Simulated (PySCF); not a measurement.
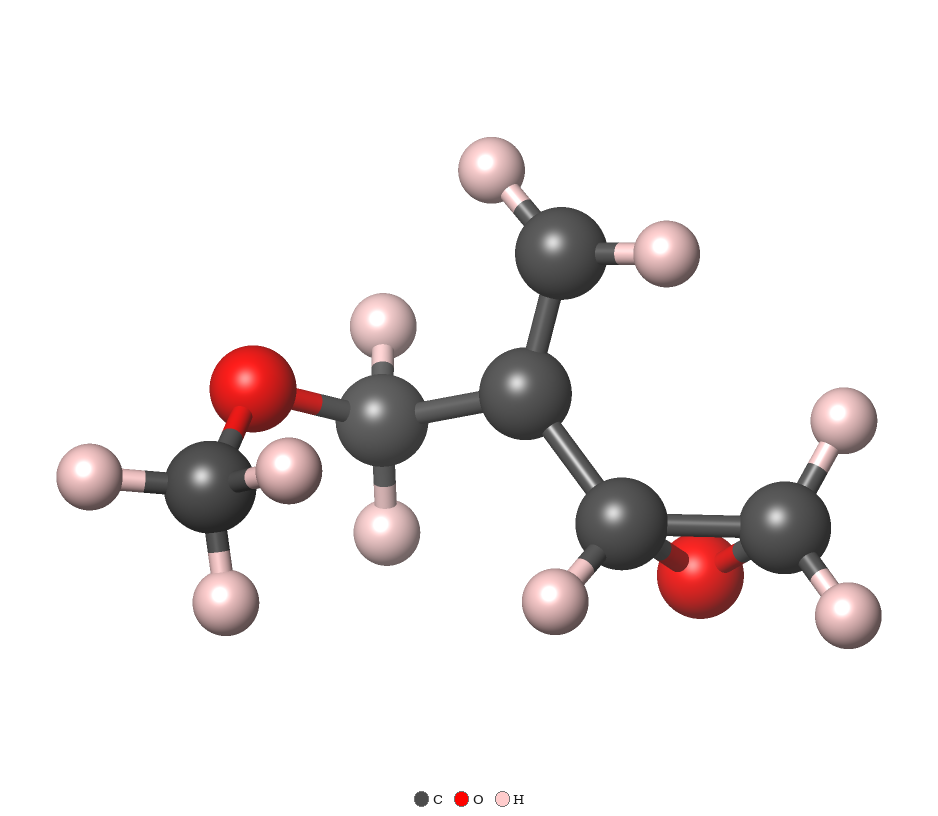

Geometry: a frame of a GFN2-xTB molecular-dynamics simulation, not a minimum. Method: PBE0/pcSseg-1, gas phase (PySCF 2.14.0).

Predict the main results.

The species is C₆H₁₀O₂ (`C=C(COC)[C@@H]1CO1`).
- dipole moment: 1.94 D
- HOMO energy (Kohn–Sham orbital): −7.33 eV
- LUMO energy (Kohn–Sham orbital): −0.13 eV
- HOMO–LUMO gap: 7.20 eV

The PBE0/pcSseg-1 NMR shielding run behind this (18 atoms in its input) took 69 s of wall time on one thread (processor not recorded).
